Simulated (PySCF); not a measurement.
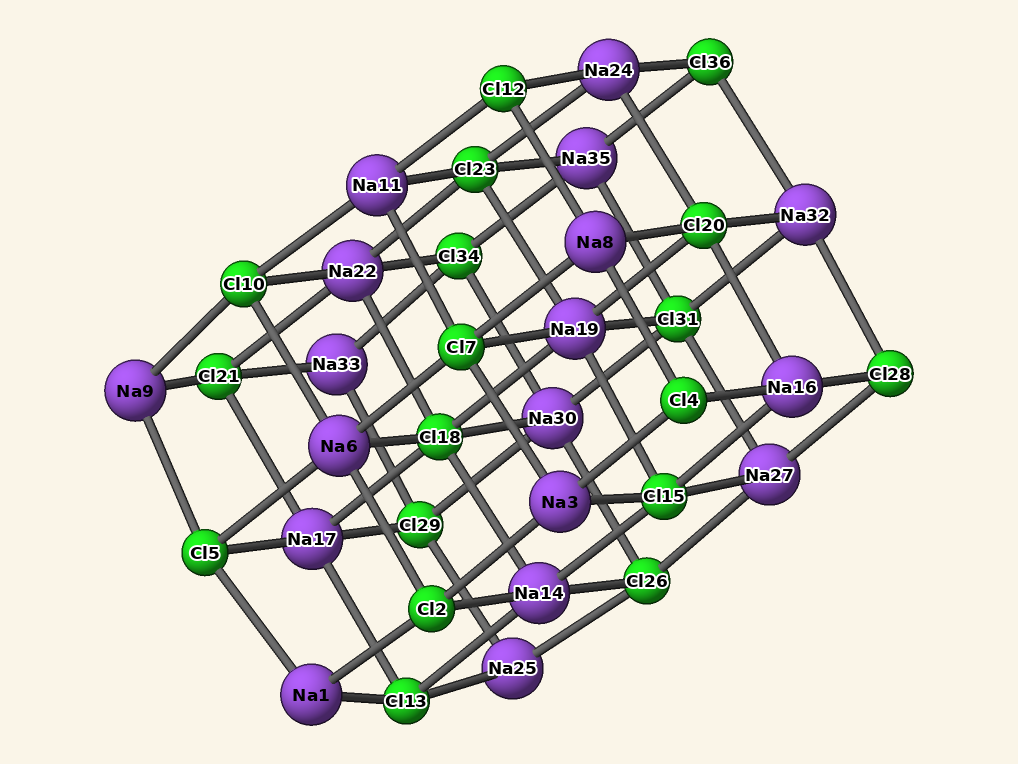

The questions are on IAO charges. The computed structure is the end point of a GFN2-xTB optimisation. No frequency run is at hand to confirm it as a minimum. Properties computed with LC-wPBE/def2-SVP, gas phase (PySCF 2.14.0).

Give the IAO charges atom by atom.

```json
{"atom": "Na1", "value (e)": "0.79"}
{"atom": "Cl2", "value (e)": "−0.75"}
{"atom": "Na3", "value (e)": "0.75"}
{"atom": "Cl4", "value (e)": "−0.77"}
{"atom": "Cl5", "value (e)": "−0.75"}
{"atom": "Na6", "value (e)": "0.71"}
{"atom": "Cl7", "value (e)": "−0.73"}
{"atom": "Na8", "value (e)": "0.75"}
{"atom": "Na9", "value (e)": "0.79"}
{"atom": "Cl10", "value (e)": "−0.75"}
{"atom": "Na11", "value (e)": "0.75"}
{"atom": "Cl12", "value (e)": "−0.77"}
{"atom": "Cl13", "value (e)": "−0.75"}
{"atom": "Na14", "value (e)": "0.71"}
{"atom": "Cl15", "value (e)": "−0.73"}
{"atom": "Na16", "value (e)": "0.75"}
{"atom": "Na17", "value (e)": "0.71"}
{"atom": "Cl18", "value (e)": "−0.71"}
{"atom": "Na19", "value (e)": "0.66"}
{"atom": "Cl20", "value (e)": "−0.73"}
{"atom": "Cl21", "value (e)": "−0.75"}
{"atom": "Na22", "value (e)": "0.71"}
{"atom": "Cl23", "value (e)": "−0.73"}
{"atom": "Na24", "value (e)": "0.75"}
{"atom": "Na25", "value (e)": "0.79"}
{"atom": "Cl26", "value (e)": "−0.75"}
{"atom": "Na27", "value (e)": "0.75"}
{"atom": "Cl28", "value (e)": "−0.77"}
{"atom": "Cl29", "value (e)": "−0.75"}
{"atom": "Na30", "value (e)": "0.71"}
{"atom": "Cl31", "value (e)": "−0.73"}
{"atom": "Na32", "value (e)": "0.75"}
{"atom": "Na33", "value (e)": "0.79"}
{"atom": "Cl34", "value (e)": "−0.75"}
{"atom": "Na35", "value (e)": "0.75"}
{"atom": "Cl36", "value (e)": "−0.77"}
```

The geometry is semi-empirical. Around Na such bond lengths and angles can be off by a tenth of an ångström or more and by several degrees, and values that hang on the shape move with them.

Run time: the PySCF run behind this (36 atoms in its input) took 2.2 min (wall time) on 8 threads of Intel Xeon 6975P-C, with a peak memory of 7.9 GiB. The host was shared with other jobs.
